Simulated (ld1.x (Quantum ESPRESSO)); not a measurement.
# Run report: I, pseudopotential generation

System: iodine (I, Z = 53), core [Kr] 4d10, reference valence 5s2 5p2 (an ion of charge +3), valence charge 7.
Method: PAW potential, LDA (PZ), fully relativistic, made with ld1.x (Quantum ESPRESSO) 7.5.

**Input file**
```
 &input
   title='I', zed=53., rel=2, dft='PZ', iswitch=3,
   config='[Kr] 4d10 5s2 5p2 5d-2', rel_dist='average',
   nld=5, rlderiv=2.15, eminld=-5.0, emaxld=5.0, deld=0.02
 /
 &inputp
   pseudotype=3, lpaw=.true., tm=.true., lloc=-1, rcloc=1.10,
   nlcc=.true.,
   which_augfun='BESSEL', rmatch_augfun=0.90,
   file_pseudopw='I.UPF', file_wfcaegen='ae.wfc', file_wfcncgen='nc.wfc', file_beta='beta', file_chi='chi', file_wfcusgen='us.wfc'
 /
6
5S  1  0   2.00   0.00  1.00  1.35  0.0
5S  1  0   0.00  -3.10  1.00  1.35  0.0
5P  2  1   2.00   0.00  1.55  1.95  0.0
5P  2  1   0.00  -2.10  1.55  1.95  0.0
5D  3  2  -2.00   0.05  1.45  1.85  0.0
5D  3  2  -2.00   2.10  1.45  1.85  0.0
 &test
   configts(1)='5s2 5p2'
 /
```

Command:
```bash
ld1.x < I.in > I.out
```

**Output**
```
     Program LD1 v.7.5
     --------------------------- All-electron run ----------------------------

     I
     dirac relativistic calculation

     atomic number is 53.00
     dft =PZ   lsd =0 sic =0 latt =0  beta=0.20 tr2=1.0E-14
     Exchange-correlation= PZ
                           (   1   1   0   0   0   0   0)
     mesh =1247 r(mesh) =  99.95380 a.u. xmin = -7.00 dx = 0.01250
     1 Ry =  13.60569312 eV, c = 137.03599908

     n l j   nl                  e(Ry)          e(Ha)          e(eV)
     Spin orbit split results
     1 0 0.5 1S 1( 2.00)     -2422.3109     -1211.1554    -32957.2184
     2 0 0.5 2S 1( 2.00)      -376.2375      -188.1188     -5118.9725
     2 1 0.5 2P 1( 2.00)      -353.3295      -176.6647     -4807.2927
     2 1 1.5 2P 1( 4.00)      -331.4018      -165.7009     -4508.9512
     3 0 0.5 3S 1( 2.00)       -77.8170       -38.9085     -1058.7542
     3 1 0.5 3P 1( 2.00)       -68.3290       -34.1645      -929.6629
     3 1 1.5 3P 1( 4.00)       -64.2038       -32.1019      -873.5366
     4 0 0.5 4S 1( 2.00)       -15.6073        -7.8036      -212.3478
     4 1 0.5 4P 1( 2.00)       -12.2910        -6.1455      -167.2269
     4 1 1.5 4P 1( 4.00)       -11.4779        -5.7390      -156.1648
     3 2 1.5 3D 1( 4.00)       -47.4230       -23.7115      -645.2233
     3 2 2.5 3D 1( 6.00)       -46.5546       -23.2773      -633.4071
     4 2 1.5 4D 1( 4.00)        -6.1341        -3.0671       -83.4587
     4 2 2.5 4D 1( 6.00)        -6.0062        -3.0031       -81.7184
     5 0 0.5 5S 1( 2.00)        -3.4420        -1.7210       -46.8304
     5 1 0.5 5P 1( 0.67)        -2.6197        -1.3098       -35.6426
     5 1 1.5 5P 1( 1.33)        -2.5103        -1.2551       -34.1543
     Averaged results
     1 0     1S 1( 2.00)     -2422.3109     -1211.1554    -32957.2184
     2 0     2S 1( 2.00)      -376.2375      -188.1188     -5118.9725
     2 1     2P 1( 6.00)      -338.7110      -169.3555     -4608.3984
     3 0     3S 1( 2.00)       -77.8170       -38.9085     -1058.7542
     3 1     3P 1( 6.00)       -65.5788       -32.7894      -892.2454
     4 0     4S 1( 2.00)       -15.6073        -7.8036      -212.3478
     4 1     4P 1( 6.00)       -11.7489        -5.8745      -159.8522
     3 2     3D 1(10.00)       -46.9020       -23.4510      -638.1336
     4 2     4D 1(10.00)        -6.0574        -3.0287       -82.4145
     5 0     5S 1( 2.00)        -3.4420        -1.7210       -46.8304
     5 1     5P 1( 2.00)        -2.5468        -1.2734       -34.6504

     final scf error:  5.5E-15 reached in  28 iterations

     Etot =  -14221.983355 Ry,   -7110.991677 Ha, -193499.941126 eV

     Ekin =   15071.710780 Ry,    7535.855390 Ha,  205061.071712 eV
     Encl =  -34458.586101 Ry,  -17229.293050 Ha, -468832.947936 eV
     Eh   =    5514.324493 Ry,    2757.162246 Ha,   75026.206826 eV
     Exc  =    -349.432527 Ry,    -174.716263 Ha,   -4754.271728 eV

     normalization and overlap integrals

     s(1S/1S) =  1.000000  <r> =   0.0272  <r2> =    0.0010  r(max) =   0.0175
     s(2S/2S) =  1.000000  <r> =   0.1168  <r2> =    0.0162  r(max) =   0.0995
     s(2P/2P) =  1.000000  <r> =   0.0985  <r2> =    0.0119  r(max) =   0.0765
     s(2P/2P) =  1.000000  <r> =   0.1042  <r2> =    0.0132  r(max) =   0.0814
     s(3S/3S) =  1.000000  <r> =   0.3143  <r2> =    0.1130  r(max) =   0.2879
     s(3P/3P) =  1.000000  <r> =   0.3043  <r2> =    0.1077  r(max) =   0.2738
     s(3P/3P) =  1.000000  <r> =   0.3159  <r2> =    0.1158  r(max) =   0.2843
     s(4S/4S) =  1.000000  <r> =   0.7396  <r2> =    0.6186  r(max) =   0.6820
     s(4P/4P) =  1.000000  <r> =   0.7719  <r2> =    0.6796  r(max) =   0.6992
     s(4P/4P) =  1.000000  <r> =   0.8004  <r2> =    0.7305  r(max) =   0.7259
     s(3D/3D) =  1.000000  <r> =   0.2866  <r2> =    0.0973  r(max) =   0.2299
     s(3D/3D) =  1.000000  <r> =   0.2903  <r2> =    0.0997  r(max) =   0.2327
     s(4D/4D) =  1.000000  <r> =   0.9101  <r2> =    0.9684  r(max) =   0.7728
     s(4D/4D) =  1.000000  <r> =   0.9213  <r2> =    0.9923  r(max) =   0.7825
     s(5S/5S) =  1.000000  <r> =   1.8253  <r2> =    3.7329  r(max) =   1.6565
     s(5P/5P) =  1.000000  <r> =   2.0585  <r2> =    4.7643  r(max) =   1.8307
     s(5P/5P) =  1.000000  <r> =   2.1283  <r2> =    5.0891  r(max) =   1.9007

     ------------------------ End of All-electron run ------------------------

     --------------------- Generating PAW atomic setup --------------------

      Generating local potential from pseudized AE potential:
      Matching radius rcloc =   1.1000

      Local pseudo, rcloc= 1.110 Estimated cut-off energy=    19.43 Ry

      Computing core charge for nlcc:

       r > 1.43 : true rho core
       r < 1.43 : rho core = a sin(br)/r    a=   7.07  b=   1.91

      Integrated core pseudo-charge :   6.71

     Fully relativistic calculation: |psi|^2

     Wfc 5S LC norm =  0.99986092 SC norm =  0.00013522 missing  0.00000386
     Speed at rcutus      1.618 a.u.,  v/c =  0.011804,  (v/c)^2 =  0.00013933

     Wfc 5P LC norm =  0.99988993 SC norm =  0.00010916 missing  0.00000092
     Speed at rcutus      1.042 a.u.,  v/c =  0.007603,  (v/c)^2 =  0.00005780

     Wfc 5P LC norm =  0.99989613 SC norm =  0.00009579 missing  0.00000808
     Speed at rcutus      1.070 a.u.,  v/c =  0.007805,  (v/c)^2 =  0.00006092
      Wfc-us  5S rcutus= 1.356  Estimated cut-off energy=    64.09 Ry
      Wfc-us  5S rcutus= 1.356  Estimated cut-off energy=    64.42 Ry
      Wfc-us  5P rcutus= 1.973  Estimated cut-off energy=    19.63 Ry
      Wfc-us  5P rcutus= 1.973  Estimated cut-off energy=    19.43 Ry
      Wfc-us  5P rcutus= 1.973  Estimated cut-off energy=    20.53 Ry
      Wfc-us  5P rcutus= 1.973  Estimated cut-off energy=    20.07 Ry
      Wfc-us  5D rcutus= 1.831  Estimated cut-off energy=    32.55 Ry
      Wfc-us  5D rcutus= 1.831  Estimated cut-off energy=    32.42 Ry
      Wfc-us  5D rcutus= 1.831  Estimated cut-off energy=    35.79 Ry
      Wfc-us  5D rcutus= 1.831  Estimated cut-off energy=    35.60 Ry

     Required augmentation: BESSEL   radius:    0.900000
     Suggested rho cutoff for augmentation: 120.13 Ry

 %%%%%%%%%%%%%%%%%%%%%%%%%%%%%%%%%%%%%%%%%%%%%%%%%%%%%%%%%%%%%%%%%%%%%%%%%%%%%%
     Error in routine new_paw_hamiltonian (1):
     negative rho
 %%%%%%%%%%%%%%%%%%%%%%%%%%%%%%%%%%%%%%%%%%%%%%%%%%%%%%%%%%%%%%%%%%%%%%%%%%%%%%

     stopping ...
```

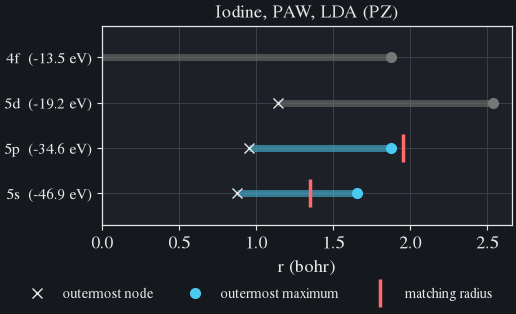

Outer shells of the all-electron reference atom: each bar runs from the outermost node (or the nucleus) to the outermost maximum of u(r); the tick is the radius chosen for the pseudo-wave. Shells without a tick have no pseudo-wave of their own. Levels, nodes and maxima are from ld1.x, scalar-relativistic.

- Radii against the shells: 5s: 1.35 bohr, between node and maximum; 5p: 1.95 bohr, outside the maximum.

**What the run reported**

| quantity | value |
| --- | --- |
| outcome | ended with an error |
| hardware | 1 CPU thread, shared host |

**What went wrong**

The generator stopped with the message “new_paw_hamiltonian: negative rho”. In words: the spherical valence density built from the smooth waves and the augmentation charge turned negative at some radius.

Timing: the calculation behind this lasted 0.23 s of wall time on one thread (processor not recorded).
